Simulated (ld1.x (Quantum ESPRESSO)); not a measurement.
## Al: pseudopotential generation

Aluminium (Al, Z = 13), core [Ne], reference valence 3s2 3p1, valence charge 3. Level asked for: PAW potential, LDA (PZ), scalar-relativistic, made with ld1.x (Quantum ESPRESSO) 7.5.

The input:
```
 &input
   title='Al', zed=13., rel=1, dft='PZ', iswitch=3,
   config='[Ne] 3s2 3p1',
   nld=2, rlderiv=2.50, eminld=-3.0, emaxld=5.0, deld=0.02
 /
 &inputp
   pseudotype=3, lpaw=.true., tm=.true., lloc=-1, rcloc=2.15,
   nlcc=.true., new_core_ps=.true., rcore=0.85,
   which_augfun='BESSEL', rmatch_augfun=1.60,
   file_pseudopw='Al.UPF', file_wfcaegen='ae.wfc', file_wfcncgen='nc.wfc', file_beta='beta', file_chi='chi', file_wfcusgen='us.wfc'
 /
4
3S  1  0   2.00   0.00  1.75  2.30  0.0
3S  1  0   0.00   0.10  1.75  2.30  0.0
3P  2  1   1.00   0.00  1.55  1.80  0.0
3P  2  1   0.00   0.20  1.55  1.80  0.0
 &test
   configts(1)='3s2 3p1'
 /
```

Hardware: 1 CPU thread, shared host.

Command:
```bash
ld1.x < Al.in > Al.out
```

Output:
```
     Program LD1 v.7.5
     --------------------------- All-electron run ----------------------------

     Al
     scalar relativistic calculation

     atomic number is 13.00
     dft =PZ   lsd =0 sic =0 latt =0  beta=0.20 tr2=1.0E-14
     Exchange-correlation= PZ
                           (   1   1   0   0   0   0   0)
     mesh =1135 r(mesh) = 100.48924 a.u. xmin = -7.00 dx = 0.01250
     1 Ry =  13.60569312 eV, c = 137.03599908

     n l     nl                  e(Ry)          e(Ha)          e(eV)
     1 0     1S 1( 2.00)      -110.5641       -55.2820     -1504.3012
     2 0     2S 1( 2.00)        -7.9008        -3.9504      -107.4954
     2 1     2P 1( 6.00)        -5.1237        -2.5619       -69.7115
     3 0     3S 1( 2.00)        -0.5759        -0.2880        -7.8357
     3 1     3P 1( 1.00)        -0.2050        -0.1025        -2.7889

     final scf error:  4.2E-15 reached in  21 iterations

     Etot =    -483.527466 Ry,    -241.763733 Ha,   -6578.726321 eV

     Ekin =     483.888145 Ry,     241.944073 Ha,    6583.633613 eV
     Encl =   -1158.185239 Ry,    -579.092619 Ha,  -15757.912938 eV
     Eh   =     225.717896 Ry,     112.858948 Ha,    3071.048423 eV
     Exc  =     -34.948269 Ry,     -17.474134 Ha,    -475.495419 eV

     normalization and overlap integrals

     s(1S/1S) =  1.000000  <r> =   0.1206  <r2> =    0.0196  r(max) =   0.0789
     s(2S/2S) =  1.000000  <r> =   0.6291  <r2> =    0.4751  r(max) =   0.4954
     s(2P/2P) =  1.000000  <r> =   0.6047  <r2> =    0.4656  r(max) =   0.4264
     s(3S/3S) =  1.000000  <r> =   2.5337  <r2> =    7.5170  r(max) =   2.0597
     s(3P/3P) =  1.000000  <r> =   3.4387  <r2> =   14.2581  r(max) =   2.6447

     ------------------------ End of All-electron run ------------------------

     --------------------- Generating PAW atomic setup --------------------

      Generating local potential from pseudized AE potential:
      Matching radius rcloc =   2.1500

      Local pseudo, rcloc= 2.138 Estimated cut-off energy=     5.22 Ry

      Computing core charge for nlcc:

       r > 0.86 : true rho core
      Core charge pseudized with two Bessel functions
      Integrated core pseudo-charge :   7.44
      Wfc-us  3S rcutus= 2.305  Estimated cut-off energy=     8.63 Ry
      Wfc-us  3S rcutus= 2.305  Estimated cut-off energy=    10.12 Ry
      Wfc-us  3P rcutus= 1.795  Estimated cut-off energy=    21.93 Ry
      Wfc-us  3P rcutus= 1.795  Estimated cut-off energy=    22.43 Ry

     Required augmentation: BESSEL   radius:    1.600000
     Suggested rho cutoff for augmentation:  21.18 Ry

 %%%%%%%%%%%%%%%%%%%%%%%%%%%%%%%%%%%%%%%%%%%%%%%%%%%%%%%%%%%%%%%%%%%%%%%%%%%%%%
     Error in routine new_paw_hamiltonian (1):
     negative rho
 %%%%%%%%%%%%%%%%%%%%%%%%%%%%%%%%%%%%%%%%%%%%%%%%%%%%%%%%%%%%%%%%%%%%%%%%%%%%%%

     stopping ...
```

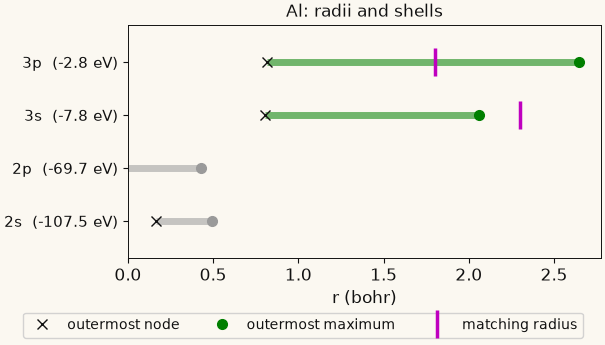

*Outer shells of the all-electron reference atom: each bar runs from the outermost node (or the nucleus) to the outermost maximum of u(r); the tick is the radius chosen for the pseudo-wave. Shells without a tick have no pseudo-wave of their own. Levels, nodes and maxima are from ld1.x, scalar-relativistic.*

- Radii against the shells: 3s: 2.30 bohr, outside the maximum; 3p: 1.80 bohr, between node and maximum.

Outcome:

```tsv
quantity	value
outcome	ended with an error
```

Diagnosis:

The generator stopped with the message “new_paw_hamiltonian: negative rho”. In words: the spherical valence density built from the smooth waves and the augmentation charge turned negative at some radius.

Cost: the run behind this lasted 0.13 s of wall time on one thread (processor not recorded).
